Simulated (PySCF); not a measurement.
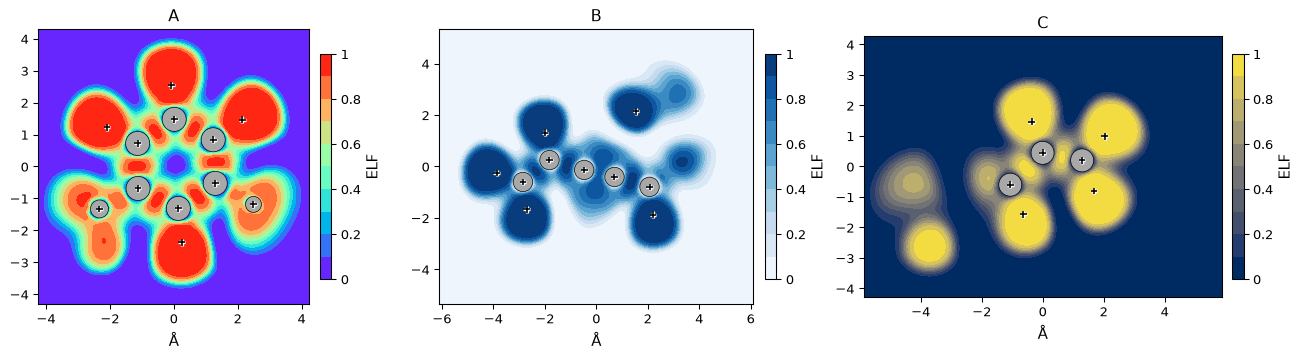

The electron localisation function of 3 systems, each on a plane through atoms (crosses mark nuclei in the plane; grey discs cover the cores).

Computed with PySCF, PBE0/pcSseg-1, SCF density, gas phase, non-relativistic.

System 1: C₉H₉O (charge −1), the plane of atoms C3, C2 and H13. Geometry: GFN2-xTB.

```xyz
19

C     3.6586    0.1617   -1.6866
C     2.3383   -0.0417   -1.7017
C     1.5098    0.0218   -0.5735
C     0.7479    0.0716    0.3648
C    -0.0888    0.1253    1.5040
C    -1.2181   -0.8659    1.6723
C    -1.5497    0.5703    1.4377
C    -2.2822    1.1094    0.2068
C    -2.1220    0.4592   -0.9744
O    -3.0155    2.1174    0.4441
H     4.1826    0.3968   -0.7746
H     4.2515    0.1056   -2.5852
H     1.8327   -0.2745   -2.6334
H     0.4496    0.4000    2.4113
H    -1.3620   -1.3020    2.6551
H    -1.3848   -1.5574    0.8593
H    -1.8604    1.1299    2.3185
H    -1.4623   -0.3854   -1.0914
H    -2.6350    0.7974   -1.8605
```

System 2: C₃H₈SSi, the plane of atoms C1, C2 and H8. Geometry: GFN2-xTB, dihedral held.

```yaml
atoms:
  - { symbol: C, position_ang: [-1.2672, 1.4989, 0.6681] }
  - { symbol: C, position_ang: [-1.1669, 0.3431, 0.0378] }
  - { symbol: C, position_ang: [-0.4217, -0.8385, 0.5525] }
  - { symbol: Si, position_ang: [1.2060, -1.0822, -0.4152] }
  - { symbol: S, position_ang: [1.7149, -3.1762, -0.4617] }
  - { symbol: H, position_ang: [-0.8150, 1.6575, 1.6339] }
  - { symbol: H, position_ang: [-1.8071, 2.3326, 0.2535] }
  - { symbol: H, position_ang: [-1.6278, 0.2116, -0.9323] }
  - { symbol: H, position_ang: [-1.0459, -1.7289, 0.4465] }
  - { symbol: H, position_ang: [-0.2066, -0.7091, 1.6145] }
  - { symbol: H, position_ang: [1.0738, -0.7661, -1.8291] }
  - { symbol: H, position_ang: [2.3002, -0.3498, 0.2161] }
  - { symbol: H, position_ang: [1.5335, -3.4208, 0.8277] }
```

System 3: C₆H₅FO (SMILES Oc1cccc(F)c1), the plane of atoms O1, C2 and C8. Geometry: GFN2-xTB, MD frame at 250 fs, 200 K.

```xyz
13

O     2.1976   -0.7512    0.1840
C     0.8730   -0.4167    0.1197
C    -0.0666   -1.4162    0.4744
C    -1.4198   -1.2229    0.3487
C    -1.8910    0.0386    0.0502
C    -1.0184    1.0723   -0.1374
F    -1.4579    2.3712   -0.2369
C     0.3628    0.8688   -0.1367
H     2.7268   -0.1269   -0.3512
H     0.3087   -2.4045    0.7225
H    -2.0716   -2.0631    0.4990
H    -2.9888    0.1886    0.0085
H     1.0044    1.7149   -0.2615
```

Match each panel to its system.

Panel A is system 3, C₆H₅FO: the plane holds O, C, F and H. C–C (1.37 Å): the ELF peaks at about 0.95 between the atoms, as expected for localised, covalent bonding. Panel B is system 1, C₉H₉O: the plane holds C and H. C–C (1.21 Å): the ELF peaks at about 0.85 between the atoms (a short, multiple covalent bond). Panel C is system 2, C₃H₈SSi: the plane holds C and H. C–C (1.32 Å): the ELF peaks at about 0.95 between the atoms (a multiple bond).

Cost: 3 timed runs behind this (PBE0/pcSseg-1 NMR shielding; inputs of 13 to 19 atoms) took 16 to 42 s of wall time each, on one thread (processor not recorded).
